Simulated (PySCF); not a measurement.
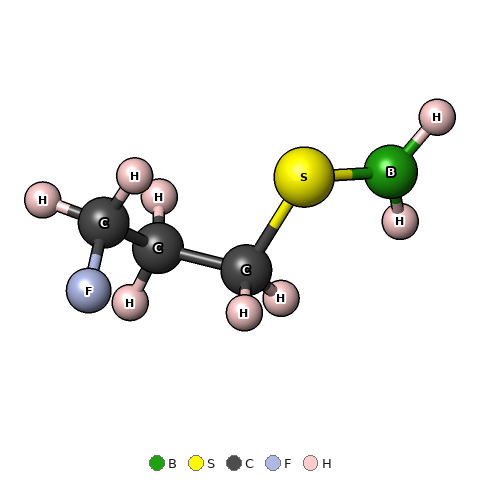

The molecule: C₃H₈BFS, SMILES BSCCCF.

Vertical TDDFT excitations, ωB97X-D/def2-SVPD with PySCF 2.14.0, at a GFN2-xTB geometry (no frequency check), gas phase.

What does its absorption spectrum look like?

Answer. The lowest singlet lies at 6.13 eV (202 nm, f = 0.025); the brightest of the first 8 is S2 at 6.26 eV (198 nm), f = 0.167, mainly HOMO → LUMO (76 %). No singlet lies below 3.1 eV (beyond 400 nm), so at this level no vertical transition falls in the visible.


```csv
state,E (eV),λ (nm),f,main character
S1,6.13,202,0.025,HOMO−1 → LUMO (74 %)
S2,6.26,198,0.167,HOMO → LUMO (76 %)
S3,6.88,180,0.001,HOMO−2 → LUMO (61 %)
S4,7.27,171,0.002,HOMO → LUMO+2 (50 %)
S5,7.90,157,0.100,HOMO → LUMO+1 (79 %)
S6,8.30,149,0.011,HOMO−5 → LUMO (49 %)
S7,8.35,148,0.124,HOMO−1 → LUMO+2 (55 %)
S8,8.48,146,0.005,HOMO → LUMO+2 (39 %)
```

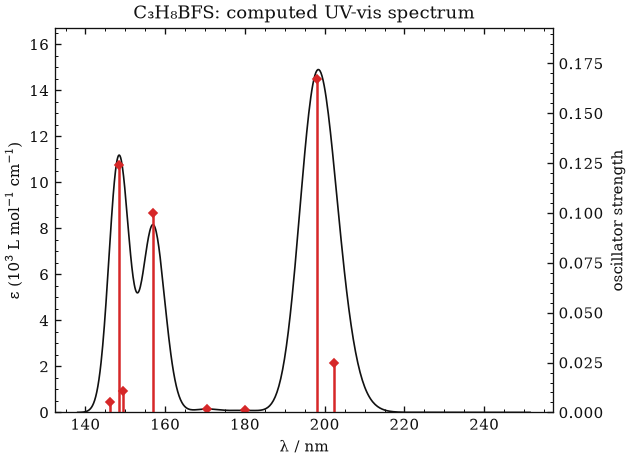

The lowest 8 singlet states are shown; each is broadened by a Gaussian of 1/e half-width 0.20 eV. Sticks give oscillator strengths (right axis).

Note: the tight-binding geometry is rougher than a DFT one and adds to the error; one conformer of a flexible molecule; core orbitals are frozen in the response.

Time and hardware: the TDDFT wB97X-D/def2-SVPD run behind this (14 atoms in its input) took 51 s on one thread of Intel Xeon at 2.7 GHz, with a peak memory of 0.8 GiB. The host was shared with other jobs, which can slow a run.
